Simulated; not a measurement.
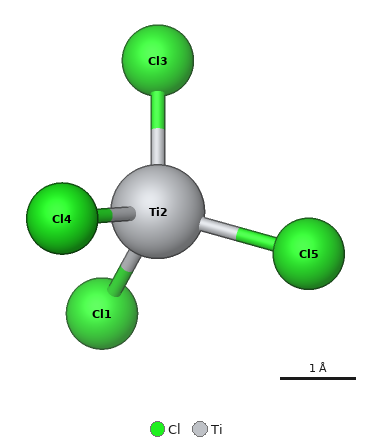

The structure (ball-and-stick view, seen at a tilt; atoms are numbered from 1 in the order of the input). Sticks mark near contacts. Bond lengths as drawn: Cl–Ti 2.17 Å.

**Run report: TiCl4, frequency calculation**

System: TiCl4, SMILES [Cl][Ti]([Cl])([Cl])[Cl].
Method: HF/STO-3G, RHF.

The geometry was optimised with HF/STO-3G. Figures and captions count atoms from 1; the log counts them from 0 in places.

## Input
```yaml
crystal:
  periodic: [false, false, false]
  atoms:
    - {symbol: Cl, position_ang: [-1.026751, -0.069289, 1.906940]}
    - {symbol: Ti, position_ang: [0.000000, -0.000001, 0.000001]}
    - {symbol: Cl, position_ang: [1.754359, -1.269499, 0.077708]}
    - {symbol: Cl, position_ang: [-1.329175, -0.699552, -1.561842]}
    - {symbol: Cl, position_ang: [0.601566, 2.038330, -0.422806]}
basis:
  gaussian: {orbitals: STO-3G}
hamiltonian: {xc: hf}
phonons: {temperatures: {t_min: 298.15, t_max: 298.15, t_step: 1}}
```

Hardware: 1 thread of Arm Neoverse V2, 24 GiB of memory available, shared host.

Launched with:
```bash
dft run run.yaml --threads 1 --pin off --max-ram 3480MiB --events-out events.jsonl --progress --plain --runs-dir runs
```

## Log
```
Functional definition: HF
  name "HF"
  exchange = exact_x
  correlation = 0
703 factors; integrals over basis functions are off by at most 5.7e-5 eV
mean field evaluation 1: about -72335.3598 eV, gradient 4.2e1 eV
mean field evaluation 2: about -72335.3723 eV, gradient 4.2e1 eV
mean field evaluation 4: about -72342.9937 eV, gradient 1.3e0 eV
mean field evaluation 8: about -72343.0000 eV, gradient 4.2e-6 eV
mean field -72343.00002263 eV, -2658.5562149851 hartree, gradient 1.2e-5 eV, S^2 0.000000; 0 other end points of the search recorded, 0 dependent functions left out
the calculation of the forces begins
reference -72343.00002263 eV, -2658.5562149851 hartree; 45, 45 occupied and 9, 9 virtual orbitals, 703 factors
these checks for a lower state are left out or cut short: stability, starts, cluster_reference, orbital_swaps, neighbouring_geometries, increment
703 factors; integrals over basis functions are off by at most 5.7e-5 eV
mean field evaluation 16: about -72343.0000 eV, gradient 1.1e-6 eV
mean field -72343.00000812 eV, -2658.5562144517 hartree, gradient 1.1e-6 eV, S^2 0.000000; 0 other end points of the search recorded, 0 dependent functions left out
the calculation of the forces begins
reference -72343.00000812 eV, -2658.5562144517 hartree; 45, 45 occupied and 9, 9 virtual orbitals, 703 factors
these checks for a lower state are left out or cut short: stability, starts, cluster_reference, orbital_swaps, neighbouring_geometries, increment
703 factors; integrals over basis functions are off by at most 5.7e-5 eV
mean field -72343.00000763 eV, -2658.5562144336 hartree, gradient 1.1e-6 eV, S^2 0.000000; 0 other end points of the search recorded, 0 dependent functions left out
the calculation of the forces begins
reference -72343.00000763 eV, -2658.5562144336 hartree; 45, 45 occupied and 9, 9 virtual orbitals, 703 factors
these checks for a lower state are left out or cut short: stability, starts, cluster_reference, orbital_swaps, neighbouring_geometries, increment
703 factors; integrals over basis functions are off by at most 5.7e-5 eV
mean field evaluation 32: about -72343.0000 eV, gradient 1.1e-6 eV
mean field -72342.99998512 eV, -2658.5562136065 hartree, gradient 1.1e-6 eV, S^2 0.000000; 0 other end points of the search recorded, 0 dependent functions left out
the calculation of the forces begins
reference -72342.99998512 eV, -2658.5562136065 hartree; 45, 45 occupied and 9, 9 virtual orbitals, 703 factors
these checks for a lower state are left out or cut short: stability, starts, cluster_reference, orbital_swaps, neighbouring_geometries, increment
703 factors; integrals over basis functions are off by at most 5.7e-5 eV
mean field -72342.99998434 eV, -2658.5562135781 hartree, gradient 1.1e-6 eV, S^2 0.000000; 0 other end points of the search recorded, 0 dependent functions left out
the calculation of the forces begins
reference -72342.99998434 eV, -2658.5562135781 hartree; 45, 45 occupied and 9, 9 virtual orbitals, 703 factors
these checks for a lower state are left out or cut short: stability, starts, cluster_reference, orbital_swaps, neighbouring_geometries, increment
703 factors; integrals over basis functions are off by at most 5.7e-5 eV
mean field -72342.99990075 eV, -2658.5562105062 hartree, gradient 1.1e-6 eV, S^2 0.000000; 0 other end points of the search recorded, 0 dependent functions left out
the calculation of the forces begins
reference -72342.99990075 eV, -2658.5562105062 hartree; 45, 45 occupied and 9, 9 virtual orbitals, 703 factors
these checks for a lower state are left out or cut short: stability, starts, cluster_reference, orbital_swaps, neighbouring_geometries, increment
703 factors; integrals over basis functions are off by at most 5.7e-5 eV
mean field -72342.99990058 eV, -2658.5562104999 hartree, gradient 1.1e-6 eV, S^2 0.000000; 0 other end points of the search recorded, 0 dependent functions left out
the calculation of the forces begins
reference -72342.99990058 eV, -2658.5562104999 hartree; 45, 45 occupied and 9, 9 virtual orbitals, 703 factors
these checks for a lower state are left out or cut short: stability, starts, cluster_reference, orbital_swaps, neighbouring_geometries, increment
703 factors; integrals over basis functions are off by at most 5.7e-5 eV
mean field -72342.99994986 eV, -2658.5562123110 hartree, gradient 1.1e-6 eV, S^2 0.000000; 0 other end points of the search recorded, 0 dependent functions left out
the calculation of the forces begins
reference -72342.99994986 eV, -2658.5562123110 hartree; 45, 45 occupied and 9, 9 virtual orbitals, 703 factors
these checks for a lower state are left out or cut short: stability, starts, cluster_reference, orbital_swaps, neighbouring_geometries, increment
703 factors; integrals over basis functions are off by at most 5.7e-5 eV
mean field evaluation 64: about -72342.9756 eV, gradient 8.6e-5 eV
mean field -72342.99994920 eV, -2658.5562122864 hartree, gradient 1.1e-6 eV, S^2 0.000000; 0 other end points of the search recorded, 0 dependent functions left out
the calculation of the forces begins
reference -72342.99994920 eV, -2658.5562122864 hartree; 45, 45 occupied and 9, 9 virtual orbitals, 703 factors
these checks for a lower state are left out or cut short: stability, starts, cluster_reference, orbital_swaps, neighbouring_geometries, increment
703 factors; integrals over basis functions are off by at most 5.7e-5 eV
mean field -72343.00001406 eV, -2658.5562146703 hartree, gradient 1.1e-6 eV, S^2 0.000000; 0 other end points of the search recorded, 0 dependent functions left out
the calculation of the forces begins
reference -72343.00001406 eV, -2658.5562146703 hartree; 45, 45 occupied and 9, 9 virtual orbitals, 703 factors
these checks for a lower state are left out or cut short: stability, starts, cluster_reference, orbital_swaps, neighbouring_geometries, increment
703 factors; integrals over basis functions are off by at most 5.7e-5 eV
mean field -72343.00001374 eV, -2658.5562146583 hartree, gradient 1.1e-6 eV, S^2 0.000000; 0 other end points of the search recorded, 0 dependent functions left out
the calculation of the forces begins
reference -72343.00001374 eV, -2658.5562146583 hartree; 45, 45 occupied and 9, 9 virtual orbitals, 703 factors
Total energy: -72343.00002263 eV, -2658.5562149851 hartree
Atom 0 at    -1.026751    -0.069289     1.906940 Å, force     0.000129     0.000008    -0.000238 eV/Å
Atom 1 at     0.000000    -0.000001     0.000001 Å, force     0.000002    -0.000003     0.000004 eV/Å
Atom 2 at     1.754359    -1.269499     0.077708 Å, force    -0.000219     0.000158    -0.000009 eV/Å
Atom 3 at    -1.329175    -0.699552    -1.561842 Å, force     0.000163     0.000085     0.000191 eV/Å
Atom 4 at     0.601566     2.038330    -0.422806 Å, force    -0.000073    -0.000249     0.000052 eV/Å
Dipole moment:    -0.000000     0.000000    -0.000000 e Å
Vibrations: 132.30 132.30 171.97 171.98 171.98 466.24 635.92 635.92 635.93 cm⁻¹, zero-point energy 0.195557 eV
```

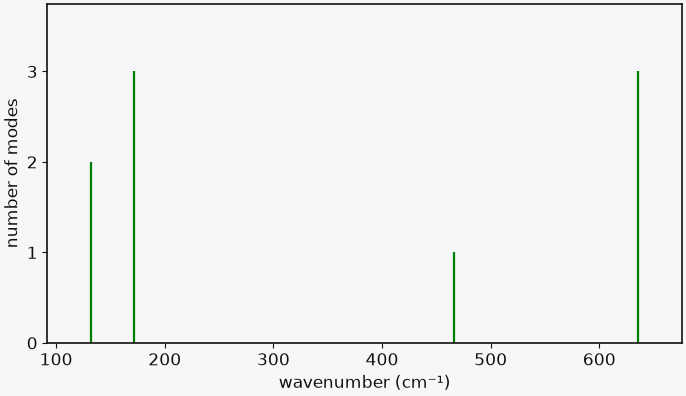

Harmonic vibrational wavenumbers from the force constants; neighbouring modes closer than 3 cm⁻¹ are counted in one stick. 9 modes from 132 to 636 cm⁻¹, none imaginary.

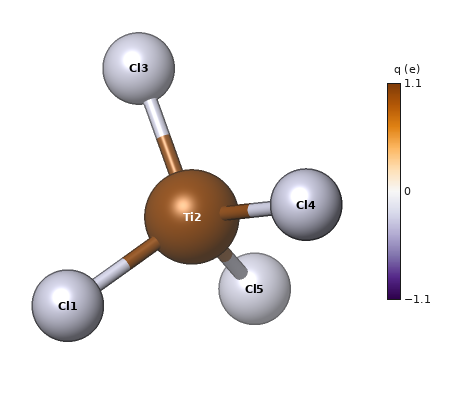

Mulliken charges, as the colour of each atom (ball-and-stick view, seen at a tilt; atoms are numbered from 1 in the order of the input; Mulliken charges depend strongly on the basis). By element: Cl −0.26 and Ti +1.06 e.

## Results in brief

- outcome: converged
- total energy: −2658.556215 hartree
- basis functions: 54
- largest force: 0.000 eV/Å
- zero-point energy: 0.007187 hartree
- dipole moment: 0.00 D
- wavenumbers, lowest and highest: 132 and 636 cm⁻¹
- wall time: 12 s
- peak memory: 0.13 GiB
